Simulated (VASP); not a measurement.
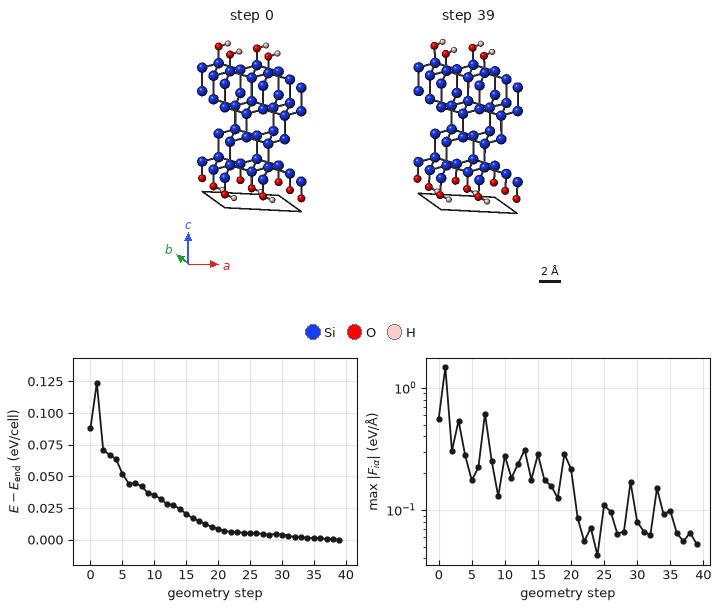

First and last geometry of a relaxation of a slab of composition Si$_{4}$HO, with the history of the run. Style: ball-and-stick. Shown: the 2 × 2 repeat of the cell, outlined in the plane, without the vacuum, slightly off an axis.

The run lets the atoms move in a fixed cell.

Level of theory: Kohn-Sham DFT of a periodic cell, PBE, VASP PAW PBE potentials, recommended (VASP 6.6.1).

Input
```
SYSTEM = Si4HO
  PREC = Accurate
  ENCUT = 400
  EDIFF = 1E-6
  ISMEAR = 0
  SIGMA = 0.05
  LREAL = .False.
  LASPH = .True.
  NELM = 100
  ALGO = Normal
  ISIF = 2
  LWAVE = .False.
  LCHARG = .False.
  GGA = PE
  IBRION = 2
  NSW = 40
  EDIFFG = -0.02
```

Launched with:
```bash
cat potpaw_PBE.64/Si/POTCAR potpaw_PBE.64/O/POTCAR potpaw_PBE.64/H/POTCAR > POTCAR
mpirun -np 1 vasp_std > vasp.out
```

Q: Did the run converge, and what did it change?

A: The relaxation stopped without meeting its thresholds, so the last structure isn't shown to be converged. The atom that moves furthest relative to the layer's centre is an H atom (0.24 Å at 40° to the normal (−c side)). Largest moves by element: H 0.24 Å, O 0.12 Å, Si 0.06 Å. The cell stays as it was. Some distances before and after: O–Si 1.670 → 1.687 Å, H–O 0.964 → 0.974 Å, Si–Si 2.352 → 2.358 Å. Bond angles that change, for instance: Si–O–H 110.0° → 115.2°, Si–Si–O 109.5° → 105.9°, Si–Si–O 109.5° → 111.6°. After 39 geometry steps the energy has fallen by 87.9 meV per cell of the calculation. Largest force component: 0.56 eV/Å at the start, 0.053 eV/Å at the end. At step 1 the optimiser overshot: the energy rose above the start, and later steps came back.

Time and hardware: the PBE relaxation behind this (12 atoms in its input) lasted 39 min of wall time on one MPI rank of Intel Xeon 6975P-C (Granite Rapids). The host was shared, so the time is rough.
